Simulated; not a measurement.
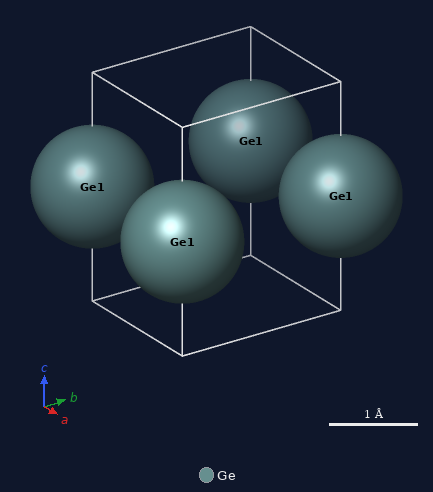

The structure (spheres-only view of the cell of the calculation, seen slightly off an axis; atoms are numbered from 1 in the order of the input). An atom can appear more than once, as a periodic image.

Single-point calculation of Ge

Ge (1 atom in the cell), computed with DFT, PBE, plane waves, norm-conserving potentials.

The structure was made by a generator, so it may or may not be a known phase. The run did not end well. Figures and captions count atoms from 1; the log counts them from 0 in places.

Log:
```
Engine: dft, x86_64-unknown-linux-gnu
Pseudopotentials: kind: nc
Pseudopotential: Ge, nc, valence charge 14, recommended cutoff 1061.244064 eV (normal), Ge.nc.paw
Functional definition: PBE
  parameter kappa = 0.804
  parameter beta = 0.06672455060314922
  exchange = pbe_x(kappa = kappa, mu = beta*pi^2/3)
  correlation = pbe_c(beta = beta)
Crystal: 1 atoms, lattice volume = 19.330 Å³
Basis set: ecut = 1061.244064 eV, 1533 PW (Γ), exchange–correlation on 64×64×60 points (8 copies of the dense FFT grid, shifted against one another)
Bands: 11, of which v1, the nominal top of the filled ones, is band 7 counted from 1 (6 counted from 0)
Symmetry: 1 space group operations
k-points: 5764 of 11520 (time reversal used)
Non-local potential: Ge, projectors of the file, l = 0: 2, l = 1: 2, l = 2: 2
Initial density: superposition of atomic densities (chi_scale 0.1, normalization cell)
Initial wavefunctions: pseudopotential atomic-orbital guess
Functional: x = pbe(κ = 0.804, μ = 0.2195149727645171), c = pbe(β = 0.06672455060314922)
iter 1 solved again at ethr=3.37e-4 eV; its pass at ethr=1.00e-1 eV (dr2=4.72e-2 eV) is discarded
SCF iter   1: F=—  HF=-2430.327696 eV  |F-HF|=—  |Δ(HF+E_count)|=         —  Δρ=1.73e-2  dr2=4.62e-2  ethr=3.37e-4  ⟨swp⟩=4.7  Hψ=407318  notcnv=0
preconditioner: auto → none  [metal: Δε(μ)=0.013 eV  Ē_g=26.752 eV  σ=0.100 eV  W_gap=0.07  n_scr=8 (ndim 8)  ℏωp=31.6 eV  f_vac=0.000  D(μ)=0.33/eV (n_scr^D=0)  sad-step TF]
```

This output came from the following input.

Input file:
```yaml
crystal:
  lattice:
    - [2.8787657231, 0.0, 0.0]
    - [-1.4393828615, 2.4930842477, 0.0]
    - [0.0, 0.0, 2.693327557]
  atoms:
    - { symbol: Ge, position: [0.0, 0.0, 0.5] }
  symmetry: { detect: false }
kpoints:
  mp_grid: { grid: [24, 24, 20] }
hamiltonian:
  xc: pbe
  pseudopotentials: { kind: nc }
scf:
  occupations: { method: gaussian, width: 0.1 }
output:
  forces: true
  eigenvalues: true
  stress: true
```

Launch command:
```bash
dft run input.yaml --threads 1 --pin off --max-ram 2560MiB --backend cpu --events-out ev --progress --plain --runs-dir out
```

What the run reported:

- outcome: stopped at the time limit
- space group (tolerance 0.01 Å): P6/mmm (191)
- hardware: 1 thread of Intel Xeon @ 2.50GHz (Skylake/Cascade Lake), 189 GiB of memory available, shared host
- wall time: 4.6 min
- peak memory: 2.2 GiB

What went wrong:

Settings chosen away from the usual ones: crystal.symmetry set to {"detect": false}; hamiltonian.pseudopotentials set to {"kind": "nc"}; basis.ecutwfc removed. The run was cut off by its time limit, so the output is incomplete.
